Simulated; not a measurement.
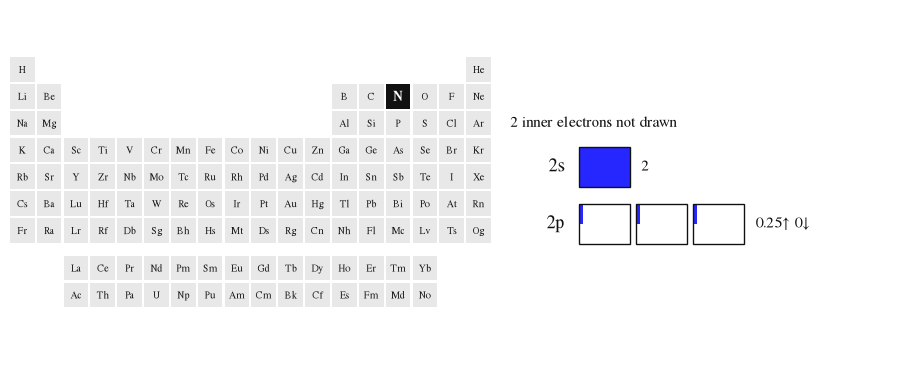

*Left, the place of nitrogen in the periodic table; right, the outer shells as the input fills them: a box for each of the 2l + 1 orbitals, shaded by the share of the shell that is filled, up spin in the upper half and down spin in the lower, with the electron count at the right.*

## N (charge +2.75): atomic calculation

- system: N with charge +2.75 in the configuration [He] 2s2 2p0.25 (2p: 0.25 up, 0 down).
- method: non-relativistic Kohn-Sham, r2SCAN, spin-polarised, spherical densities, point nucleus (the in-house radial solver)

Input file:
```
Z 7
configuration [He] 2s2 2p0.25 2p0
relativity non-relativistic
functional r2scan,r2scan
spin polarised
nucleus point
```

Energies in input and log are in hartree, lengths in bohr.

Hardware: 1 CPU thread, shared host.

Output:
```
1s      1   1.0000         -16.47385236
2s      1   1.0000          -2.35771416
2p      1   0.2500          -1.90024918
1s      2   1.0000         -16.46224168
2s      2   1.0000          -2.32136622
2p      2   0.0000          -1.86657546
Etot -51.65578093325537
Ekin 51.56163580457493
Encl -113.26356429254389
Eh 15.38692693994426
Exc -5.340779385230668
err 5.433750883341678e-07
it 10
```

Orbitals:

| orbital | occupation | energy (eV) | ⟨r⟩ (bohr) | outer maximum (bohr) |
| --- | --- | --- | --- | --- |
| 1s up | 1 | −448.276 | 0.2286 | 0.148 |
| 1s down | 1 | −447.960 | 0.2284 | 0.148 |
| 2s up | 1 | −64.157 | 1.121 | 0.933 |
| 2s down | 1 | −63.168 | 1.127 | 0.937 |
| 2p up | 0.25 | −51.708 | 1.064 | 0.832 |
| 2p down | 0 | −50.792 | 1.074 | 0.840 |

Slater integrals of the outer shells (hartree):

| integral | value |
| --- | --- |
| F0(2p,2p) | 0.8565 |
| F2(2p,2p) | 0.4041 |
| F0(2p,2s) | 0.8261 |
| G1(2p,2s) | 0.5042 |
| F0(2p,1s) | 1.1843 |
| G1(2p,1s) | 0.1514 |
| F0(2s,2s) | 0.8062 |
| F0(2s,1s) | 1.1278 |
| G0(2s,1s) | 0.0930 |
| F0(1s,1s) | 4.1225 |

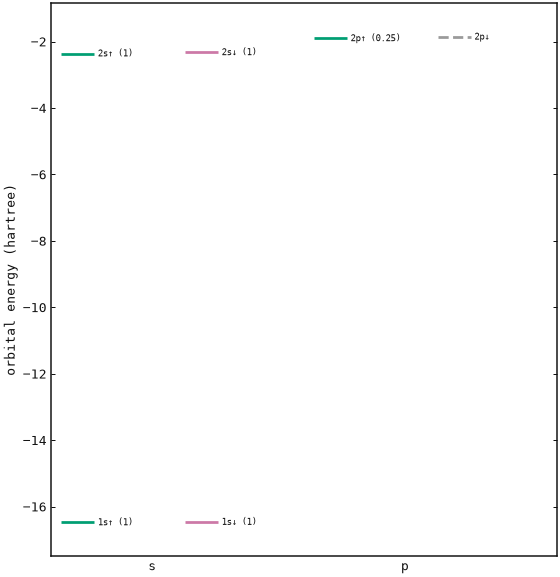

*The outer levels are drawn by angular momentum (occupations in brackets, up spins at the left of each column and down spins at the right, empty levels dashed).*

The highest occupied level is 2p up at −1.90 hartree. From the top down the occupied levels run 2p up (−1.90 hartree), 2s down (−2.32 hartree), 2s up (−2.36 hartree), 1s down (−16.46 hartree), 1s up (−16.47 hartree). The lowest empty level drawn is 2p down at −1.87 hartree. The largest exchange splitting (down less up) among the shells drawn in both spins is that of 2s, 0.0363 hartree.

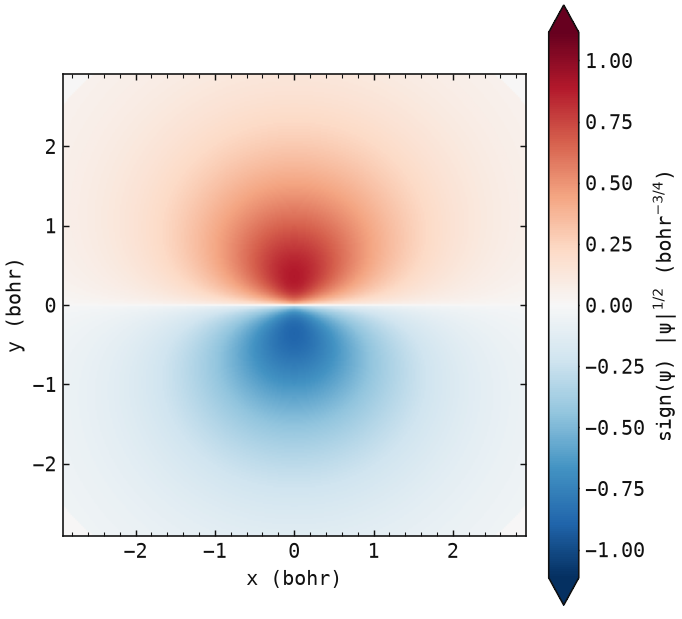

*One occupied orbital of up spin is shown. In the xy plane through the nucleus, the colour gives the signed square root of ψ. The radial function comes from the spherical calculation and is multiplied by a real spherical harmonic; the overall sign is chosen so that the largest lobe of P(r) is positive.*

It is 2p(y) of up spin. It has the nodal plane xz and no radial node. The maximum of P² lies at 0.832 bohr, ⟨r⟩ = 1.06 bohr, 90 % of the charge lies within 1.73 bohr, and the eigenvalue is −51.7 eV, with 0.25 electrons in the shell for this spin.

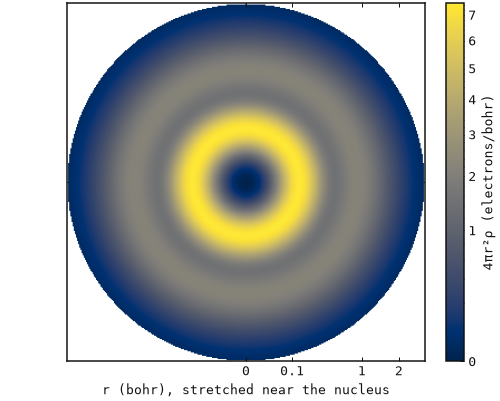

*The radial density 4πr²ρ as a disc about the nucleus, with the radius drawn as r to the power 0.4.*

There are 2 maxima, at r = 0.146 and 0.917 bohr, parted by a minimum at 0.528 bohr, inside which lie 2.1 electrons.

Summary:

| quantity | value |
| --- | --- |
| outcome | converged |
| total energy | −51.655781 hartree |
| kinetic energy | 51.561636 hartree |
| electron–nucleus energy | −113.263564 hartree |
| Hartree energy | 15.386927 hartree |
| exchange–correlation energy | −5.340779 hartree |
| radius at density 0.001 e/bohr³ | 2.48 bohr |
| SCF iterations | 10 |

Run time: the run behind this took 0.09 s (wall time) on one thread (processor not recorded).
